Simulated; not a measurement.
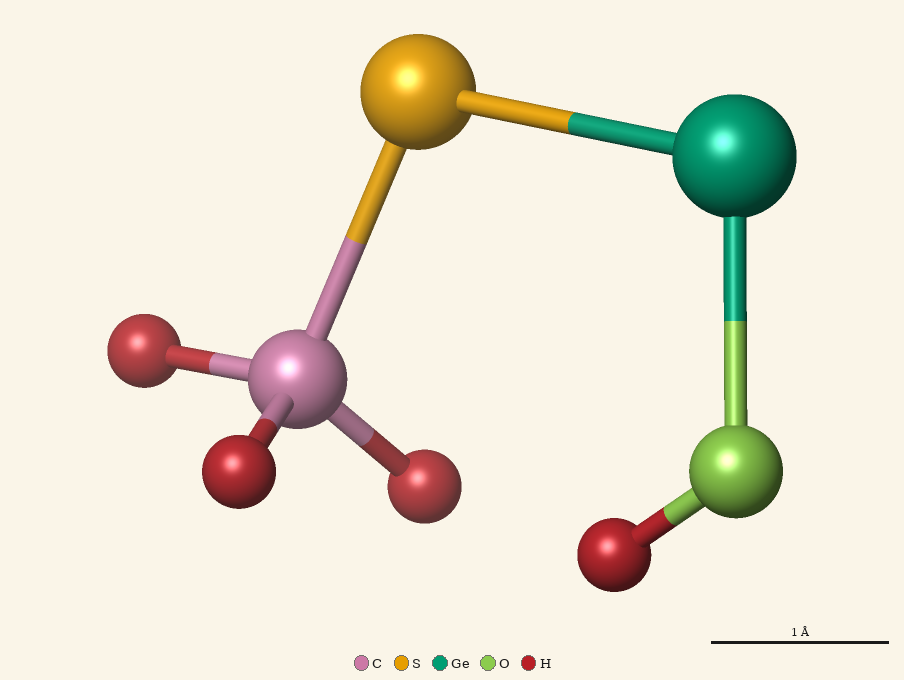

The structure as it stands in the input.

The calculation was set up as follows.

```yaml
crystal:
  periodic: [false, false, false]
  atoms:
    - {symbol: C, position_ang: [-0.648755, 0.808213, -0.233806]}
    - {symbol: S, position_ang: [1.040551, 1.184952, 0.298548]}
    - {symbol: Ge, position_ang: [2.054568, -0.794794, 0.661104]}
    - {symbol: O, position_ang: [0.747004, -1.947272, 0.266027]}
    - {symbol: H, position_ang: [-0.653919, 0.238926, -1.164718]}
    - {symbol: H, position_ang: [-1.151795, 1.757729, -0.413732]}
    - {symbol: H, position_ang: [-1.199189, 0.273229, 0.541751]}
    - {symbol: H, position_ang: [-0.096367, -1.578084, -0.010875]}
basis:
  gaussian: {orbitals: def2-SVP}
hamiltonian: {xc: {name: r2SCAN}, dispersion: d4}
md: {timestep: 1 fs, n_steps: 30, ensemble: nvt_nose_hoover, temperature: 500, initial_velocities: maxwell_boltzmann, seed: 357}
```

Command:

```sh
dft run in.yaml --threads 4 --pin off --events-out ev --progress --plain --max-ram 10444MiB
```

Output (its end):

```
mean field -70488.38864515 eV, -2590.4005039633 hartree, gradient 1.6e-5 eV, S^2 0.000000; 1 other end points of the search recorded, 0 dependent functions left out
the calculation of the forces begins
reference -70488.38865389 eV, -2590.4005042846 hartree; 33, 33 occupied and 65, 65 virtual orbitals, 1089 factors
md step    30: t =    30.00 fs  T =   264.0 K  F+E_penalty+E_count = -70488.43321197 eV  E_kin = 0.204733 eV  conserved = -70488.23553177 eV  (30 SCF iters, 3 dispersion substeps)
Total energy: -70488.43322072 eV, -2590.4021420853 hartree
Atom 0 at    -0.673917     0.816485    -0.323495 Å, force     1.067490    -0.260560     2.124209 eV/Å
Atom 1 at     1.046865     1.128880     0.358692 Å, force    -0.664102     1.231165    -0.653245 eV/Å
Atom 2 at     2.060682    -0.777212     0.641968 Å, force     0.383245    -0.988624     0.147388 eV/Å
Atom 3 at     0.724456    -1.931548     0.294004 Å, force    -1.158445     0.530696    -0.120628 eV/Å
Atom 4 at    -0.640490     0.070052    -1.106244 Å, force    -0.202796    -0.418814    -0.320213 eV/Å
Atom 5 at    -1.058157     1.758539    -0.657950 Å, force    -0.253411     0.806277    -0.494354 eV/Å
Atom 6 at    -1.213387     0.541359     0.607783 Å, force    -0.332643    -0.275878    -0.764009 eV/Å
Atom 7 at    -0.172907    -1.509706     0.199352 Å, force     1.160662    -0.624262     0.080853 eV/Å
Dipole moment:    -0.473362     0.139894    -0.119462 e Å
```

The calculation finished and met its thresholds.

Time and hardware: the calculation behind this (8 atoms in its input) took 58 s (wall time) on 4 threads of Arm Neoverse V2. The host was shared, and the program was a development build.
